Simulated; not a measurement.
## Electronic structure of C₃₇H₂₀N₄ORu (RuCO tetrabenzoporphyrin) (triplet) in real space

Input file:

```
crystal:
  periodic: [false, false, false]
  atoms:
    - {symbol: C, position_ang: [0.689995, 6.693847, -0.123874]}
    - {symbol: C, position_ang: [-0.722182, 6.687607, -0.124115]}
    - {symbol: C, position_ang: [-1.434935, 5.477122, -0.099742]}
    - {symbol: C, position_ang: [-0.709984, 4.278031, -0.073046]}
    - {symbol: C, position_ang: [0.708800, 4.283154, -0.073259]}
    - {symbol: C, position_ang: [1.419089, 5.495293, -0.099876]}
    - {symbol: C, position_ang: [1.122448, 2.892086, -0.044276]}
    - {symbol: C, position_ang: [2.443336, 2.451850, -0.041333]}
    - {symbol: C, position_ang: [2.887948, 1.132429, -0.044988]}
    - {symbol: N, position_ang: [2.067434, -0.000453, -0.035845]}
    - {symbol: C, position_ang: [2.878498, -1.110163, -0.042282]}
    - {symbol: C, position_ang: [2.449895, -2.442524, -0.027298]}
    - {symbol: C, position_ang: [1.118958, -2.875538, -0.041792]}
    - {symbol: N, position_ang: [0.006572, -2.068145, -0.035433]}
    - {symbol: C, position_ang: [-1.123592, -2.892404, -0.044173]}
    - {symbol: C, position_ang: [-2.444479, -2.452167, -0.040212]}
    - {symbol: C, position_ang: [-2.889096, -1.132745, -0.043105]}
    - {symbol: N, position_ang: [-2.068576, 0.000136, -0.034342]}
    - {symbol: C, position_ang: [-2.879650, 1.109846, -0.039678]}
    - {symbol: C, position_ang: [-2.451028, 2.442202, -0.024924]}
    - {symbol: C, position_ang: [-1.120101, 2.875212, -0.040500]}
    - {symbol: N, position_ang: [-0.007708, 2.067821, -0.034905]}
    - {symbol: C, position_ang: [-4.281124, 0.695082, -0.071172]}
    - {symbol: C, position_ang: [-5.482634, 1.416053, -0.096868]}
    - {symbol: C, position_ang: [-6.690770, 0.699292, -0.120144]}
    - {symbol: C, position_ang: [-6.692327, -0.712898, -0.119896]}
    - {symbol: C, position_ang: [-5.491343, -1.438015, -0.096897]}
    - {symbol: C, position_ang: [-4.281544, -0.723713, -0.071282]}
    - {symbol: C, position_ang: [-0.709966, -4.283471, -0.073506]}
    - {symbol: C, position_ang: [-1.420272, -5.495610, -0.099662]}
    - {symbol: C, position_ang: [-0.691195, -6.694170, -0.123891]}
    - {symbol: C, position_ang: [0.720981, -6.687939, -0.124794]}
    - {symbol: C, position_ang: [1.433751, -5.477453, -0.100967]}
    - {symbol: C, position_ang: [0.708819, -4.278355, -0.074068]}
    - {symbol: C, position_ang: [4.279941, -0.695391, -0.075102]}
    - {symbol: C, position_ang: [5.481416, -1.416355, -0.102530]}
    - {symbol: C, position_ang: [6.689528, -0.699588, -0.126947]}
    - {symbol: C, position_ang: [6.691093, 0.712602, -0.126039]}
    - {symbol: C, position_ang: [5.490140, 1.437713, -0.101308]}
    - {symbol: C, position_ang: [4.280368, 0.723404, -0.074636]}
    - {symbol: H, position_ang: [1.225582, 7.655101, -0.142308]}
    - {symbol: H, position_ang: [-1.268367, 7.642528, -0.143224]}
    - {symbol: H, position_ang: [-2.535636, 5.478753, -0.101658]}
    - {symbol: H, position_ang: [2.519676, 5.513123, -0.101272]}
    - {symbol: H, position_ang: [3.219212, 3.230306, -0.049240]}
    - {symbol: H, position_ang: [3.227282, -3.217343, -0.030083]}
    - {symbol: H, position_ang: [-3.220361, -3.230623, -0.047751]}
    - {symbol: H, position_ang: [-3.228412, 3.217026, -0.026951]}
    - {symbol: H, position_ang: [-5.487915, 2.516743, -0.098778]}
    - {symbol: H, position_ang: [-7.647513, 1.242308, -0.138413]}
    - {symbol: H, position_ang: [-7.651816, -1.251670, -0.137487]}
    - {symbol: H, position_ang: [-5.505529, -2.538655, -0.098173]}
    - {symbol: H, position_ang: [-2.520860, -5.513437, -0.100470]}
    - {symbol: H, position_ang: [-1.226797, -7.655423, -0.141925]}
    - {symbol: H, position_ang: [1.267152, -7.642865, -0.144002]}
    - {symbol: H, position_ang: [2.534451, -5.479090, -0.103391]}
    - {symbol: H, position_ang: [5.486690, -2.517044, -0.104952]}
    - {symbol: H, position_ang: [7.646245, -1.242600, -0.146606]}
    - {symbol: H, position_ang: [7.650563, 1.251376, -0.144521]}
    - {symbol: H, position_ang: [5.504327, 2.538354, -0.102190]}
    - {symbol: Ru, position_ang: [-0.000508, -0.000181, 0.137731]}
    - {symbol: C, position_ang: [0.000077, -0.000454, 1.908845]}
    - {symbol: O, position_ang: [0.000356, -0.000716, 3.082328]}
basis:
  gaussian: {orbitals: def2-SVP, fitting: {mean_field: def2-universal-jkfit}, initial_orbitals: start.molden}
magnetization: {spin_polarized: true, initial_magnetization: 2}
hamiltonian: {xc: pbe0, dispersion: d4}
scf: {omitted_lower_state_checks: [starts]}
output: {orbitals: {seedname: orbitals}}
```

Launched as:

```sh
dft run in.yaml --threads 5 --pin off --events-out ev --progress --plain --max-ram 66560MiB --backend cuda --devices 0, --max-vram 37GiB
```

Geometry: PBE-D4/def2-SVP; core potentials replace the inner electrons of Ru.

The calculation used an electronic-structure code, UKS PBE0-D4/def2-SVP.

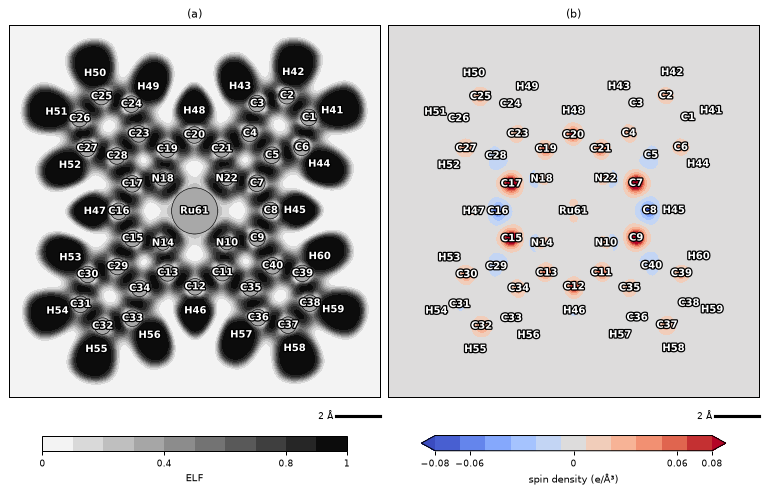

Figure 1. (a) ELF; (b) spin density on the plane of atoms C7, N22 and C21. Grey discs cover the atomic cores in the ELF map.

What does the map show?

- The plane passes through C, N, H and Ru nuclei.
- C–N (1.37 Å): the ELF peaks at about 0.90 between the atoms; localised, covalent bonding.
- C–C (1.39 Å): the ELF peaks at about 0.95 between the atoms, as expected for a covalent bond.
- Ru–N (2.08 Å): the ELF peaks at about 0.90 in the valence shell of N, 0.6 Å from its nucleus, and is about 0.20 at the midpoint.
- C–H (1.10 Å): the ELF climbs to about 1 towards the hydrogen, as it does in any bond to H; an ordinary covalent bond to hydrogen.
- C–C (1.45 Å): the ELF peaks at about 0.95 between the atoms (a covalent bond).
- The unpaired spin (2 electrons) lies mostly on C7 (about 0.2), C9 (about 0.2), C15 (about 0.2), C17 (about 0.2), C11 (about 0.1), C21 (about 0.1) and C19 (about 0.1), in electrons by Hirshfeld's partition.

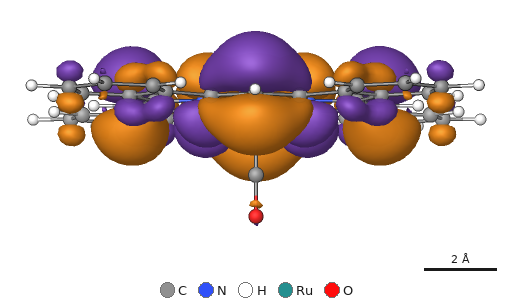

Figure 2. The HOMO (β) at ±0.05 Å⁻³ᐟ² (orange and purple are the two phases), seen from one side.

What is the character of this orbital?

No atom holds more than about 15 % of it (Hirshfeld); by element the shares are C 75 % and N 20 %. Its energy is −5.89 eV.

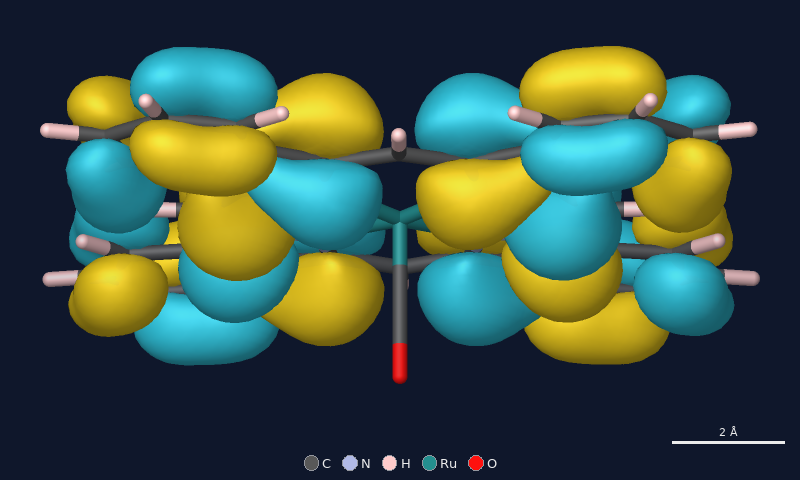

Figure 3. The HOMO−1 (α) at ±0.04 Å⁻³ᐟ² (yellow and cyan are the two phases), seen from one side.

Where does this orbital lie, and at what energy?

No atom holds more than about 10 % of it (Hirshfeld); by element the shares are C 95 % and N 5 %. Its energy is −5.62 eV.

The PBE0-D4/def2-SVP single point behind this (63 atoms in its input) took 34 s on one NVIDIA H100 GPU, with 5 threads of AMD EPYC 7R13. The host and GPU were shared, and the program was a development build.
